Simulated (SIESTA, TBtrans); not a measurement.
# Transport through 5 layers of VN(001) between V(100) leads (relaxed at zero bias, lead layers held), part 2 of 3

Aim: how much does the transmission of 5 layers of VN(001) between V(100) leads (relaxed at zero bias, lead layers held) hang on the level of theory, and what does each level cost? The current runs along the third cell vector; the first and last atoms are layers of the leads.

SIESTA 5.4.2 and TBtrans 5.4.2; PBE, numerical atomic orbitals (DZP), PseudoDojo norm-conserving files converted to PSML; other levels are named step by step (the session's first sound run).

So far. Step 2 (Relaxation with the leads held): The path lists 5 of the run's 6 geometries; the energy of the last one is missing from the table. From the first geometry to the last the energy changes by -0.336 eV. Step 3 (Bulk run of the lead): SIESTA lists orbital radii in bohr. The longest on the lead's atoms, 7.34 bohr, is 3.88 Å, so two such orbitals overlap up to 7.77 Å; the nearest atoms of layers two apart are 10.68 Å apart.

### Step 4. Self-consistent junction, 0 V, case PBE, DZP, periodic

This step: PBE, numerical atomic orbitals (DZP), PseudoDojo norm-conserving files converted to PSML; periodic run of the junction (SIESTA 5.4.2).

System of this step: 5 layers of VN(001) between V(100) leads as built, then relaxed. The cell holds 27 atoms: 22 V and 5 N. Its edges and angles: a = 2.990 Å, b = 2.990 Å, c = 36.240 Å, α = 90.0°, β = 90.0°, γ = 90.0°. Regions: left electrode layer, 6 atoms (6 V); scattering region, 15 atoms (10 V and 5 N); right electrode layer, 6 atoms (6 V). The structure's axis is c.

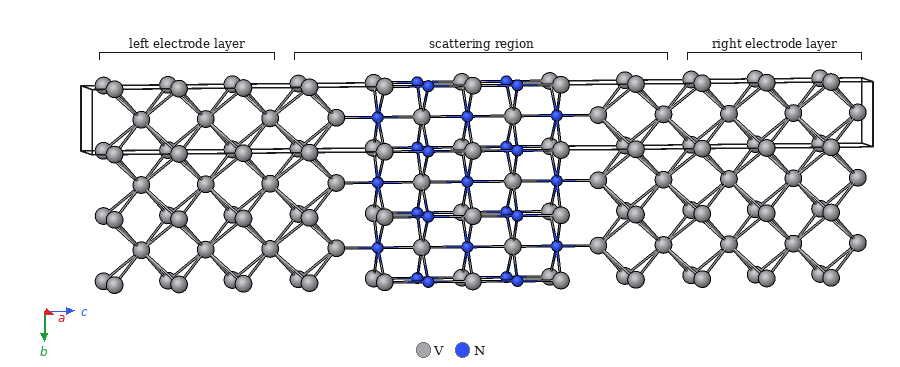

The cell of this step (vanadium grey, nitrogen blue). 1×3×1 cells are drawn. Some periodic images of atoms are drawn too.

The junction runs as a periodic cell, and its Hamiltonian is saved for the transmission.

Input file DEV.fdf:

```
SystemLabel DEV
NumberOfAtoms 27
NumberOfSpecies 2
%block ChemicalSpeciesLabel
  1 23 V
  2 7 N
%endblock ChemicalSpeciesLabel
LatticeConstant 1.0 Ang
%block LatticeVectors
  2.990000 0.000000 0.000000
  0.000000 2.990000 0.000000
  0.000000 0.000000 36.240000
%endblock LatticeVectors
AtomicCoordinatesFormat Ang
%block AtomicCoordinatesAndAtomicSpecies
  0.000000 0.000000 0.747500 1
  1.495000 1.495000 2.242500 1
  0.000000 0.000000 3.737500 1
  1.495000 1.495000 5.232500 1
  0.000000 0.000000 6.727500 1
  1.495000 1.495000 8.222500 1
  0.000000 0.000000 9.791625 1
  1.495000 1.495000 11.292324 1
  1.495000 1.495000 13.217446 2
  0.000000 -0.000000 13.284514 1
  -0.000000 0.000000 15.304510 2
  1.495000 1.495000 15.257666 1
  1.495000 1.495000 17.374659 2
  -0.000000 0.000000 17.374009 1
  -0.000000 0.000000 19.440013 2
  1.495000 1.495000 19.487526 1
  1.495000 1.495000 21.524112 2
  0.000000 0.000000 21.460424 1
  1.495000 1.495000 23.449326 1
  -0.000000 0.000000 24.942540 1
  1.495000 1.495000 26.474454 1
  0.000000 0.000000 28.017500 1
  1.495000 1.495000 29.512500 1
  0.000000 0.000000 31.007500 1
  1.495000 1.495000 32.502500 1
  0.000000 0.000000 33.997500 1
  1.495000 1.495000 35.492500 1
%endblock AtomicCoordinatesAndAtomicSpecies
XC.Functional GGA
XC.Authors PBE
PAO.BasisSize DZP
PAO.EnergyShift 0.01 Ry
PAO.SplitNorm 0.15
Mesh.Cutoff 300 Ry
ElectronicTemperature 300 K
Spin non-polarized
MaxSCFIterations 200
SCF.MustConverge true
SCF.DM.Tolerance 0.0001
SCF.H.Tolerance 0.001 eV
SCF.Mixer.Method Pulay
SCF.Mixer.Weight 0.05
SCF.Mixer.History 10
WriteMullikenPop 1
%block kgrid.MonkhorstPack
  10 0 0 0.0
  0 10 0 0.0
  0 0 2 0.0
%endblock kgrid.MonkhorstPack
%block TS.Elecs
  Left
  Right
%endblock TS.Elecs
%block TS.Elec.Left
  HS ELEC.TSHS
  DM-init bulk
  chemical-potential Left
  semi-inf-direction -A3
  electrode-position 1
  bulk true
  Eta 0.0001 eV
  Out-of-core false
  tbt.Out-of-core false
%endblock TS.Elec.Left
%block TS.Elec.Right
  HS ELEC.TSHS
  DM-init bulk
  chemical-potential Right
  semi-inf-direction +A3
  electrode-position end -1
  bulk true
  Eta 0.0001 eV
  Out-of-core false
  tbt.Out-of-core false
%endblock TS.Elec.Right
%block TS.ChemPots
  Left
  Right
%endblock TS.ChemPots
%block TS.ChemPot.Left
  mu V/2
  contour.eq
    begin
      C-Left
      T-Left
    end
%endblock TS.ChemPot.Left
%block TS.Contour.C-Left
  part circle
  from -90.0 eV + V/2 to -10 kT + V/2
  points 40
  method g-legendre
%endblock TS.Contour.C-Left
%block TS.Contour.T-Left
  part tail
  from prev to inf
  points 10
  method g-fermi
%endblock TS.Contour.T-Left
%block TS.ChemPot.Right
  mu -V/2
  contour.eq
    begin
      C-Right
      T-Right
    end
%endblock TS.ChemPot.Right
%block TS.Contour.C-Right
  part circle
  from -90.0 eV - V/2 to -10 kT - V/2
  points 40
  method g-legendre
%endblock TS.Contour.C-Right
%block TS.Contour.T-Right
  part tail
  from prev to inf
  points 10
  method g-fermi
%endblock TS.Contour.T-Right
TS.Elecs.Neglect.Principal true
TS.Contours.Eq.Pole 2.5 eV
%block TS.Contours.nEq
  neq
%endblock TS.Contours.nEq
%block TS.Contour.nEq.neq
  part line
  from -|V|/2 - 5 kT to |V|/2 + 5 kT
  delta 0.02 eV
  method mid-rule
%endblock TS.Contour.nEq.neq
Diag.ParallelOverK true
SaveElectrostaticPotential true
DM.UseSaveDM true
SolutionMethod diagon
TS.HS.Save true
```

The run is started by

```
$ OMP_NUM_THREADS=1 mpirun -n 4 siesta DEV.fdf > periodic.scf0.out
```

The program printed:

```text
[set-up: chosen lines alone; mixer, timer, moment and ruler lines and repeats of a warning are left out throughout]
                           *  WELCOME TO SIESTA  *
reinit: Reading from file DEV.fdf
reinit: System Label: DEV
Semicore shell(s) with  8 electrons included in the valence for V
# WARNING: This information might be incomplete!
siesta: System type = bulk
initatomlists: Number of atoms, orbitals, and projectors:     27   483   436
redata: Spin configuration                          = none
redata: Mesh Cutoff                                 =   300.0000 Ry
redata: Max. number of SCF Iter                     =      200
Total number of electrons:   311.000000
siesta: k-grid: Number of k-points = 116
Attempting to read DM from file... Failed...
InitMesh: MESH = 32 x 32 x 384 = 393216
InitMesh: Mesh cutoff (required, used) =   300.000   310.305 Ry
[...]
iscf     Eharris(eV)        E_KS(eV)     FreeEng(eV)     dDmax    Ef(eV) dHmax(eV)
   scf:    1   -38351.878541   -43245.013984   -43245.049609  1.797183 -4.716025455.958704
   scf:    2   529435.257617   132863.725574   132863.715038  9.300924 -9.182444**********
   scf:    3   -84551.886072   -41033.050648   -41033.123103  9.089542 -4.515663636.379365
   scf:    4   -41612.313599   -41325.493456   -41325.566127  0.029917 -4.527372612.726515
   scf:    5   -41940.898778   -41636.405975   -41636.478484  0.053406 -4.533996590.991117
   scf:    6   -43612.106864   -42664.669656   -42664.747236  0.126616 -4.567324512.162318
   scf:    7   -46383.400132   -44975.387600   -44975.460344  0.345907 -4.781913227.318022
   scf:    8   -16860.775943   -37363.349783   -37363.414231  0.992527 -5.134601853.589838
   scf:    9   -37420.209319   -37391.891656   -37391.954745  0.014919 -5.131021852.076526
   scf:   10   -17949.062412   -28548.069455   -28548.131927  0.605469 -5.422444**********
   scf:   11   -45922.920673   -38627.670427   -38627.730044  0.874332 -5.547393742.017701
   scf:   12   -45664.051741   -42668.132942   -42668.180262  0.364635 -5.691933512.711661
   scf:   13   -42964.728298   -42817.533812   -42817.578550  0.032144 -5.711735499.142661
   scf:   14   -42761.796504   -42792.698066   -42792.746792  0.062603 -5.685333493.062355
   scf:   15   -19830.376015   -39617.674460   -39617.784453  1.898764 -5.791235785.292907
   scf:   16   -38406.496342   -44660.496344   -44660.558949  1.654860 -5.754891276.948817
   scf:   17   -45685.906644   -45512.852685   -45512.933110  0.553118 -5.910719 75.740078
   scf:   18   -45439.655295   -45539.736800   -45539.820139  0.126167 -5.969287 72.919264
   scf:   19   -45600.448363   -45576.029301   -45576.112451  0.106764 -5.989718 36.716058
   scf:   20   -45479.078988   -45536.332662   -45536.413490  0.077349 -6.049705 74.042534
   scf:   21   -45603.476584   -45578.593825   -45578.677312  0.055710 -6.043246 35.820853
   scf:   22   -45592.133384   -45589.801984   -45589.885644  0.090898 -6.050417  4.108373
   scf:   23   -45569.607734   -45583.820183   -45583.906468  0.027260 -6.045654 24.106807
   scf:   24   -45580.769731   -45588.798558   -45588.881266  0.044905 -6.066084 10.692458
[... further lines left out ...]
   scf:   36   -45590.100902   -45590.100838   -45590.184652  0.001035 -6.081002  0.039114
   scf:   37   -45590.101107   -45590.101014   -45590.184845  0.000638 -6.080820  0.016769
   scf:   38   -45590.101023   -45590.101020   -45590.184849  0.000152 -6.080594  0.016889
   scf:   39   -45590.101026   -45590.101025   -45590.184858  0.000278 -6.081008  0.012047
   scf:   40   -45590.101036   -45590.101032   -45590.184865  0.000077 -6.080906  0.013890
   scf:   41   -45590.101038   -45590.101036   -45590.184872  0.000134 -6.081095  0.008764
   scf:   42   -45590.101037   -45590.101037   -45590.184873  0.000061 -6.081221  0.007422
   scf:   43   -45590.101040   -45590.101039   -45590.184877  0.000139 -6.081381  0.005336
   scf:   44   -45590.101039   -45590.101039   -45590.184877  0.000055 -6.081313  0.003584
   scf:   45   -45590.101044   -45590.101042   -45590.184881  0.000080 -6.081315  0.003270
   scf:   46   -45590.101046   -45590.101044   -45590.184884  0.000121 -6.081254  0.002373
   scf:   47   -45590.101044   -45590.101044   -45590.184886  0.000047 -6.081262  0.002109
   scf:   48   -45590.101045   -45590.101045   -45590.184886  0.000030 -6.081281  0.002059
   scf:   49   -45590.101043   -45590.101044   -45590.184888  0.000113 -6.081383  0.002309
   scf:   50   -45590.101042   -45590.101043   -45590.184889  0.000060 -6.081473  0.001951
   scf:   51   -45590.101039   -45590.101041   -45590.184890  0.000128 -6.081613  0.001281
   scf:   52   -45590.101041   -45590.101041   -45590.184890  0.000008 -6.081639  0.001485
   scf:   53   -45590.101038   -45590.101040   -45590.184890  0.000072 -6.081723  0.001503
   scf:   54   -45590.101039   -45590.101040   -45590.184890  0.000012 -6.081764  0.002711
   scf:   55   -45590.101039   -45590.101039   -45590.184890  0.000029 -6.081760  0.002539
   scf:   56   -45590.101038   -45590.101039   -45590.184890  0.000023 -6.081796  0.002250
   scf:   57   -45590.101039   -45590.101039   -45590.184890  0.000013 -6.081786  0.001968
   scf:   58   -45590.101043   -45590.101041   -45590.184890  0.000089 -6.081664  0.001598
   scf:   59   -45590.101039   -45590.101040   -45590.184890  0.000045 -6.081729  0.000916
SCF Convergence by DM+H criterion
max |DM_out - DM_in|         :     0.0000450758
max |H_out - H_in|      (eV) :     0.0009160077
SCF cycle converged after 59 iterations
[...]
siesta: E_KS(eV) =           -45590.1010
[...]
Max    0.542651    constrained
[...]
siesta: Final energy (eV):
siesta:  Band Struct. =  -10174.752527
siesta:       Kinetic =   19211.517888
siesta:       Hartree =    8916.563670
siesta:         Edftu =       0.000000
siesta:       Eso     =       0.000000
siesta:    Ext. field =       0.000000
siesta:         Exch. =   -6810.766972
siesta:         Corr. =    -456.099161
siesta:     Bulk bias =       0.000000
siesta:   Exch.-corr. =   -7266.866133
siesta:  Ion-electron =  -39843.893863
siesta:       Ion-ion =  -26607.422601
siesta:       Ekinion =       0.000000
siesta: D3 dispersion =       0.000000
siesta:         Total =  -45590.101040
siesta:         Fermi =      -6.081729
siesta: Atomic forces (eV/Ang):
siesta:      1    0.000000   -0.000000   -0.002671
siesta:      2    0.000000    0.000000   -0.006288
siesta:      3   -0.000000    0.000000   -0.007168
siesta:      4    0.000000   -0.000000    0.043018
siesta:      5    0.000000   -0.000000    0.033614
siesta:      6    0.000000   -0.000000    0.542651
siesta:      7   -0.000000   -0.000000   -0.013179
siesta:      8    0.000000   -0.000000   -0.158541
siesta:      9   -0.000000   -0.000000   -0.026823
siesta:     10   -0.000000   -0.000000    0.034002
siesta:     11   -0.000000   -0.000000   -0.136649
siesta:     12   -0.000000    0.000000    0.094402
siesta:     13    0.000000   -0.000000   -0.038692
siesta:     14   -0.000000   -0.000000    0.004181
siesta:     15   -0.000000    0.000000    0.142590
siesta:     16    0.000000    0.000000   -0.115322
siesta:     17    0.000000    0.000000    0.062531
siesta:     18    0.000000   -0.000000   -0.017780
siesta:     19   -0.000000    0.000000    0.110664
siesta:     20   -0.000000    0.000000   -0.063546
siesta:     21   -0.000000    0.000000   -0.187134
siesta:     22   -0.000000    0.000000   -0.177985
siesta:     23    0.000000   -0.000000   -0.087656
siesta:     24   -0.000000   -0.000000   -0.033339
siesta:     25    0.000000   -0.000000    0.026559
siesta:     26   -0.000000   -0.000000    0.007419
siesta:     27   -0.000000    0.000000   -0.005148
siesta: ----------------------------------------
siesta:    Tot   -0.000000   -0.000000    0.023711
[...]
WARNING: BASIS_ENTHALPY and BASIS_HARRIS_ENTHALPY files are deprecated. They will be removed in future releases.
[...]
Mulliken Atomic Populations:
Atom #   charge [q] valence [e]  Species
     1     0.000029   12.999971  V
     2     0.000392   12.999608  V
     3     0.000952   12.999048  V
     4     0.000301   12.999699  V
     5    -0.005363   13.005363  V
     6     0.005523   12.994477  V
     7    -0.010886   13.010886  V
     8     0.188278   12.811722  V
     9    -0.854381    5.854381  N
    10     0.670817   12.329183  V
    11    -0.827341    5.827341  N
    12     0.827618   12.172382  V
    13    -0.835046    5.835046  N
    14     0.842602   12.157398  V
    15    -0.827477    5.827477  N
    16     0.827546   12.172454  V
    17    -0.854229    5.854229  N
    18     0.671197   12.328803  V
    19     0.190923   12.809077  V
    20    -0.014985   13.014985  V
    21     0.004359   12.995641  V
    22    -0.003432   13.003432  V
    23     0.002298   12.997702  V
    24    -0.001478   13.001478  V
    25     0.000728   12.999272  V
    26    -0.000152   13.000152  V
    27     0.001206   12.998794  V
--------------------
 Total    -0.000000
[...]
Job completed
Job completed
```

It took 11 min on 4 MPI ranks of Arm Neoverse V2, shared host; peak memory 1.2 GiB.

Numbers from this step:

- free energy: -45590.1849 eV
- Fermi energy: -6.082 eV
- orbitals: 483
- lead step: 0.01921 eV

The potential energy less E_F, planar mean oscillates, so the rows of the table below give means over windows of 1.51 Å about each position, cut where the curve ends. Its first 14 maxima inside the range that stand out by 2 % of the span (Å: eV): 1.4: -6.28, 3.0: -6.07, 4.4: -6.13, 5.9: -6.08, 7.5: -6.08, 9.0: -5.13, 10.5: -6.16, 12.2: -2.02, 14.3: -2.86, 16.3: -1.96, 18.4: -1.99, 20.4: -3.08, 22.5: -1.96, 24.2: -6.19. Its first 14 minima: 0.8: -20.7, 2.3: -20.7, 3.8: -20.6, 5.2: -20.6, 6.8: -20.3, 8.2: -20.6, 9.8: -20.5, 11.3: -20.6, 13.3: -29.9, 15.2: -29.4, 17.4: -30.1, 19.4: -30.0, 21.5: -29.9, 23.5: -20.6.

Electrostatic, planar mean. The potential energy less E_F, planar mean by z; means over each step:

| z (Å) | potential energy less E_F, planar mean (eV) |
| --- | --- |
| 0.76 | -12.7 |
| 2.27 | -12.6 |
| 3.78 | -12.7 |
| 5.29 | -12.6 |
| 6.80 | -12.7 |
| 8.31 | -12.4 |
| 9.82 | -12.4 |
| 11.33 | -12.1 |
| 12.84 | -14.6 |
| 14.35 | -9.65 |
| 15.86 | -12.8 |
| 17.37 | -16.9 |
| 18.88 | -12.6 |
| 20.39 | -9.60 |
| 21.90 | -14.8 |
| 23.41 | -12.1 |
| 24.92 | -12.5 |
| 26.43 | -12.4 |
| 27.94 | -12.5 |
| 29.45 | -12.6 |
| 30.96 | -12.7 |
| 32.47 | -12.7 |
| 33.98 | -12.6 |
| 35.49 | -13.1 |

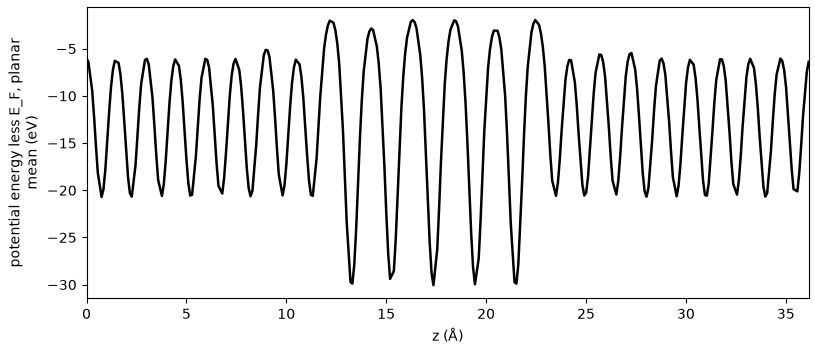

Potential energy less E_F, planar mean against z.

This run is periodic; the leads' self-energies come in only at the next step. Counted from each run's Fermi level, the end layer's on-site energies lie 0.019 eV from those of the bulk electrode, a small step on average.

### Step 5. T(E) at 0 V, case PBE, DZP, periodic

This step: PBE, numerical atomic orbitals (DZP), PseudoDojo norm-conserving files converted to PSML; Hamiltonian of the periodic cell between leads' self-energies (TBtrans 5.4.2).

With the Hamiltonian fixed, the transmission follows on an energy grid along the real axis; no further self-consistency is needed.

Input file TBT.fdf:

```
TS.Voltage 0 eV
TBT.HS DEV.TSHS
%block TBT.k
  18 0 0 0.0
  0 18 0 0.0
  0 0 1 0.0
%endblock TBT.k
%block TBT.Contour.line
  from -1.02 eV to 1.02 eV
  delta 0.04 eV
  method mid-rule
%endblock TBT.Contour.line
TBT.T.Bulk true
TBT.DOS.Gf true
TBT.T.Eig 0
TBT.Elecs.Eta 0.0001 eV
%include DEV.fdf
```

The run is started by

```
$ OMP_NUM_THREADS=1 mpirun -n 4 tbtrans TBT.fdf > periodic.tbt0.out
```

The program printed:

```text
[set-up: chosen lines alone; mixer, timer, moment and ruler lines and repeats of a warning are left out throughout]
                           *  WELCOME TO TBtrans  *
reinit: Reading from file TBT.fdf
reinit: System Label: DEV
tbt: Number of transport k-points = 164
tbt: Electronic temperature (reference)             =  300.0000 K
tbt: No applied bias
tbt:           >> Electrodes <<
tbt: >> Left
tbt:   Chemical shift                               =    0.000000 eV
tbt:   Electronic temperature                       =  300.000000 K
tbt:   Electrode self-energy imaginary Eta          =  0.1000E-03 eV
tbt: >> Right
tbt:   Chemical shift                               =    0.000000 eV
tbt:   Electronic temperature                       =  300.000000 K
tbt:   Electrode self-energy imaginary Eta          =  0.1000E-03 eV
ts:              >> TBtrans contour <<
 Left principal cell is perfect!
 Right principal cell is perfect!
Region (15): [A]-device
  [ 7 -- 21 ]
  [ 1 -- 6 ]
  [ 22 -- 27 ]
  [ 18 -- 21 ]
Region (3): [TRI] device region
tbt: [memory] sum of electrode and sparse: 13.875 MB
tbt: Estimated file size of DEV.TBT.nc: 15.518 MB
[...]
Currents (ensure entire Fermi function window):
Left -> Right, V [V] / I [A]:  0.00000     V /  0.00000     A
Left -> Right, V [V] / P [W]:  0.00000     V /  0.00000     W
```

Elapsed: 4.6 min, on 4 MPI ranks; peak memory 0.23 GiB.

Numbers from this step:

```yaml
transmission_at_the_fermi_level: 0.5444
open_channels_of_the_lead: 2.537
conductance: 0.5302 G₀
conductance_per_area: 4.60e14 S/m²
```

One spin. Table of transmission by energy, zero at the Fermi level:

| energy (eV) | transmission |
| --- | --- |
| -1.000 | 0.326 |
| -0.880 | 0.329 |
| -0.760 | 0.252 |
| -0.640 | 0.227 |
| -0.560 | 0.270 |
| -0.520 | 0.261 |
| -0.400 | 0.284 |
| -0.280 | 0.268 |
| -0.160 | 0.458 |
| -0.040 | 0.542 |
| 0.000 | 0.544 |
| 0.040 | 0.532 |
| 0.160 | 0.376 |
| 0.280 | 0.410 |
| 0.400 | 0.243 |
| 0.520 | 0.119 |
| 0.640 | 0.242 |
| 0.760 | 0.209 |
| 0.880 | 0.217 |
| 1.000 | 0.170 |

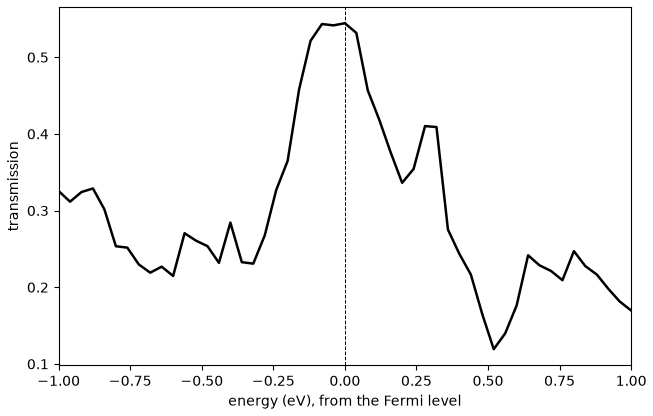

Transmission, plotted against energy.

At the mean Fermi level; k in fractions of b1, b2. Transmission by k, the first 40 of 164 rows:

| k1 | k2 | weight | t |
| --- | --- | --- | --- |
| -0.4444 | 0 | 0.006173 | 0.7393 |
| -0.3889 | 0 | 0.006173 | 0.7257 |
| -0.3333 | 0 | 0.006173 | 1.06 |
| -0.2778 | 0 | 0.006173 | 1.322 |
| -0.2222 | 0 | 0.006173 | 0.8768 |
| -0.1667 | 0 | 0.006173 | 0.9339 |
| -0.1111 | 0 | 0.006173 | 0.001134 |
| -0.05556 | 0 | 0.006173 | 4.73e-5 |
| 0 | 0 | 0.003086 | 1.48e-6 |
| 0.5 | 0 | 0.003086 | 0.4172 |
| -0.4444 | 0.05556 | 0.006173 | 1.01 |
| -0.3889 | 0.05556 | 0.006173 | 0.944 |
| -0.3333 | 0.05556 | 0.006173 | 0.9934 |
| -0.2778 | 0.05556 | 0.006173 | 1.145 |
| -0.2222 | 0.05556 | 0.006173 | 1.005 |
| -0.1667 | 0.05556 | 0.006173 | 0.9429 |
| -0.1111 | 0.05556 | 0.006173 | 0.2333 |
| -0.05556 | 0.05556 | 0.006173 | 1.36e-4 |
| 0 | 0.05556 | 0.006173 | 4.73e-5 |
| 0.05556 | 0.05556 | 0.006173 | 1.36e-4 |
| 0.1111 | 0.05556 | 0.006173 | 0.2333 |
| 0.1667 | 0.05556 | 0.006173 | 0.9429 |
| 0.2222 | 0.05556 | 0.006173 | 1.005 |
| 0.2778 | 0.05556 | 0.006173 | 1.145 |
| 0.3333 | 0.05556 | 0.006173 | 0.9934 |
| 0.3889 | 0.05556 | 0.006173 | 0.944 |
| 0.4444 | 0.05556 | 0.006173 | 1.01 |
| 0.5 | 0.05556 | 0.006173 | 1.032 |
| -0.4444 | 0.1111 | 0.006173 | 0.9132 |
| -0.3889 | 0.1111 | 0.006173 | 0.5493 |
| -0.3333 | 0.1111 | 0.006173 | 0.615 |
| -0.2778 | 0.1111 | 0.006173 | 0.4865 |
| -0.2222 | 0.1111 | 0.006173 | 0.9112 |
| -0.1667 | 0.1111 | 0.006173 | 0.778 |
| -0.1111 | 0.1111 | 0.006173 | 0.8131 |
| -0.05556 | 0.1111 | 0.006173 | 0.2333 |
| 0 | 0.1111 | 0.006173 | 0.001134 |
| 0.05556 | 0.1111 | 0.006173 | 0.2333 |
| 0.1111 | 0.1111 | 0.006173 | 0.8131 |
| 0.1667 | 0.1111 | 0.006173 | 0.778 |

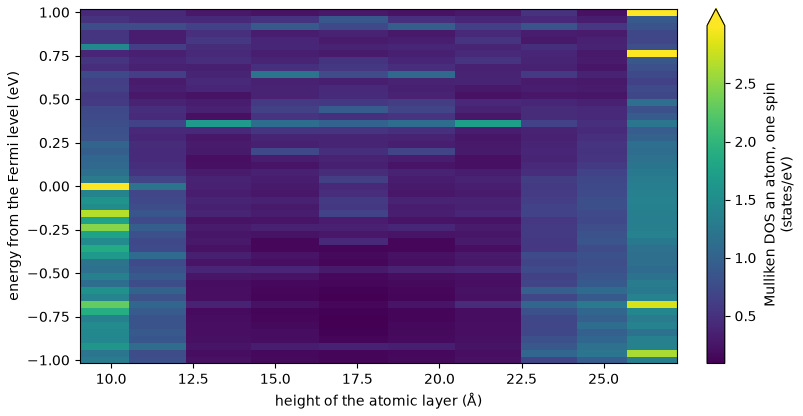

Mulliken DOS an atom, one spin over height of the atomic layer and energy from the Fermi level.

One spin. Open channels of the lead against energy, zero at the Fermi level:

| energy (eV) | open channels of the lead |
| --- | --- |
| -1.000 | 1.92 |
| -0.800 | 2.13 |
| -0.600 | 2.10 |
| -0.400 | 2.28 |
| -0.200 | 2.82 |
| 0.000 | 2.54 |
| 0.200 | 2.03 |
| 0.400 | 1.29 |
| 0.600 | 1.17 |
| 0.800 | 1.08 |
| 1.000 | 1.01 |

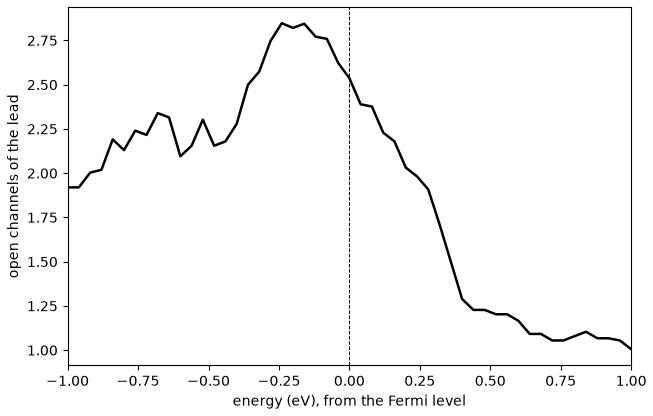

Open channels of the lead, plotted against energy.

The density of states, device has structure finer than the step of the table below, so its rows give means over 0.1 eV, whole bins alone (the curve runs from -1 to 1 eV). Peaks (eV: height): -0.68: 11.3, -0.24: 9.52, -0.16: 10.4, 0.00: 10.4, 0.36: 17.0, 0.64: 10.6, 0.92: 11.4.

One spin; device region. Density of states, device against energy, zero at the Fermi level; means over each step:

| energy (eV) | density of states, device (states/eV) |
| --- | --- |
| -0.9 | 8.06 |
| -0.8 | 6.96 |
| -0.7 | 8.63 |
| -0.6 | 7.19 |
| -0.5 | 7.30 |
| -0.4 | 7.34 |
| -0.3 | 7.78 |
| -0.2 | 8.88 |
| -0.1 | 9.06 |
| 0.0 | 9.16 |
| 0.1 | 7.11 |
| 0.2 | 7.23 |
| 0.3 | 8.44 |
| 0.4 | 10.0 |
| 0.5 | 6.82 |
| 0.6 | 7.06 |
| 0.7 | 7.73 |
| 0.8 | 7.55 |
| 0.9 | 8.22 |

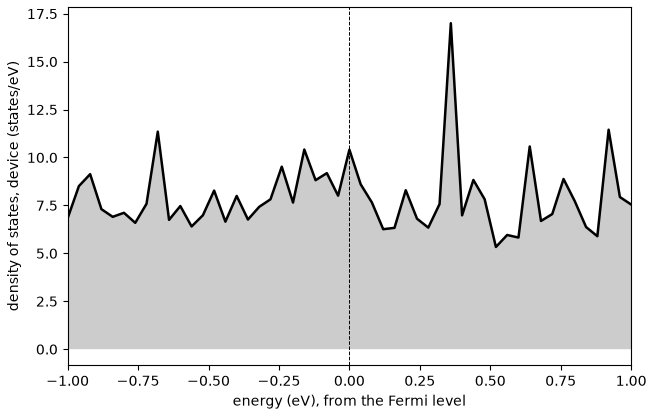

Density of states, device against energy.

The conductance is 0.530 G0. By hand: With G0 = 2e²/h = 77.48 µS, G = 0.530 × 77.48 µS = 41.1 µS, a resistance of 24.3 kΩ a cell. Per area that is a resistance of 0.00218 Ω µm², or 1.72 fΩ m² once the contact resistance of the lead's 2.526 channels (thermal mean) is taken off.

(Part 2 of 3 ends here.)

[Logs are printed without paths, hosts, clocks, repeated set-up lines and the standing remarks that a program may print on its own settings, such as how far it seeks lower states.]

[Hosts, paths, dates, database ids (printed as entryN), source tags and the programs' standing remarks are cut or masked in the printed files.]

[The hand estimate by Mott's formula is printed only where it lies within 25 % of the full integral.]
